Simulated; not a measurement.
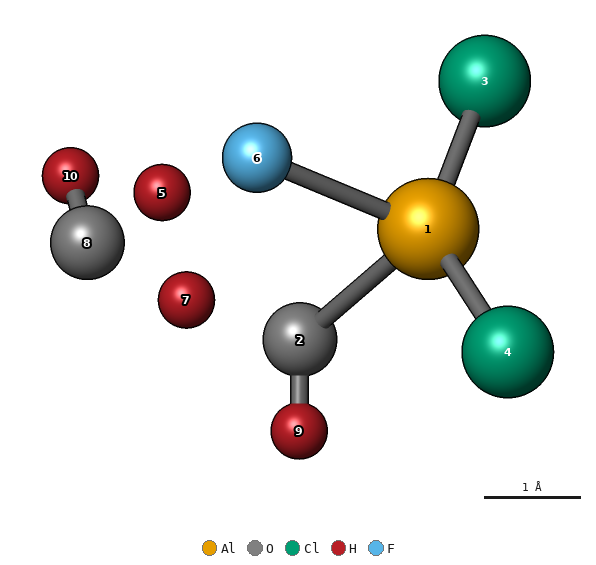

**Figure 1.** The input geometry (ball-and-stick view, seen at a tilt; atoms are numbered from 1 in the order of the input). Sticks mark near contacts. Bond lengths as drawn: Al–Cl 2.02 Å, Al–F 2.11 Å, Al–O 2.18 Å and H–O 0.95 to 0.96 Å.

AlH₄Cl₂O₂F: molecular dynamics

System: AlH₄Cl₂O₂F.
Method: UKS BHLYP/STO-3G.

It belongs to a series of runs on one base structure; here: dynamics from the start.

Input file:
```yaml
crystal:
  periodic: [false, false, false]
  atoms:
    - { symbol: Al, position_ang: [-1.2218, -0.6729, -0.848] }
    - { symbol: O, position_ang: [0.4375, 0.7344, -0.9685] }
    - { symbol: Cl, position_ang: [-0.453, -2.4177, -1.503] }
    - { symbol: Cl, position_ang: [-2.9221, 0.3872, -1.0721] }
    - { symbol: H, position_ang: [0.2551, -0.1217, 1.4856] }
    - { symbol: F, position_ang: [-0.7477, -0.7303, 1.2093] }
    - { symbol: H, position_ang: [0.9999, 0.7433, 0.1776] }
    - { symbol: O, position_ang: [1.331, 0.5475, 1.3926] }
    - { symbol: H, position_ang: [0.2932, 1.64, -1.2332] }
    - { symbol: H, position_ang: [2.0279, -0.1098, 1.3596] }
magnetization:
  spin_polarized: true
basis:
  gaussian: { orbitals: STO-3G }
hamiltonian:
  xc: bhlyp
md:
  timestep: 0.5
  n_steps: 150
  ensemble: nve
  temperature: 600.0
  initial_velocities: maxwell_boltzmann
  seed: 963707
```

Machine: 1 thread of Arm Neoverse V2, 24 GiB of memory available, shared host.

Command:
```bash
dft run input.yaml --threads 1 --pin off --max-ram 2048MiB --backend cpu --events-out ev --progress --plain --runs-dir out
```

The program's output:
```
Error: YAML parse error: error: line 19 column 7: hamiltonian.xc: unknown variant `bhlyp`, expected one of `lda`, `lda-pw`, `pw92`, `pbe`, `pbesol`, `rpbe`, `revpbe`, `blyp`, `pbe0`, `revpbe0`, `b3lyp`, `b3lyp5`, `hse06`, `wpbeh`, `hiss`, `lc_wpbe`, `cam_b3lyp`, `hf`, `r2scan`, `r2scanh`, `r2scan0`, `r2scan50`
  --> <input>:19:7
   |
17 |   gaussian: { orbitals: STO-3G }
18 | hamiltonian:
19 |   xc: bhlyp
   |       ^ hamiltonian.xc: unknown variant `bhlyp`, expected one of `lda`, `lda-pw`, `pw92`, `pbe`, `pbesol`, `rpbe`, `revpbe`, `blyp`, `pbe0`, `revpbe0`, `b3lyp`, `b3lyp5`, `hse06`, `wpbeh`, `hiss`, `lc_wpbe`, `cam_b3lyp`, `hf`, `r2scan`, `r2scanh`, `r2scan0`, `r2scan50`
20 | md:
21 |   timestep: 0.5
   |
```

What the run reported:

| quantity | value |
| --- | --- |
| outcome | refused by the program |

The program refused the input: “YAML parse error: error: line 19 column 7: hamiltonian.xc: unknown variant `bhlyp`, expected one of `lda`, `lda-pw`, `pw92`, `pbe`, `pbesol`, `rpbe`, `revpbe`, `blyp`, `pbe0`, `revpbe0`, `b3lyp`, `b3lyp5`, `hse06`, `wpbeh`, `hiss`, `lc_wpbe`, `cam_b3lyp`, `hf`, `r2scan`, `r2scanh`, `r2scan0`, `r2scan50` --> …”

Cost: the BHLYP/STO-3G dynamics run behind this (10 atoms in its input) lasted 0.01 s of wall time on one thread of Arm Neoverse V2. The machine was shared, so the time is rough. The program was a development build.
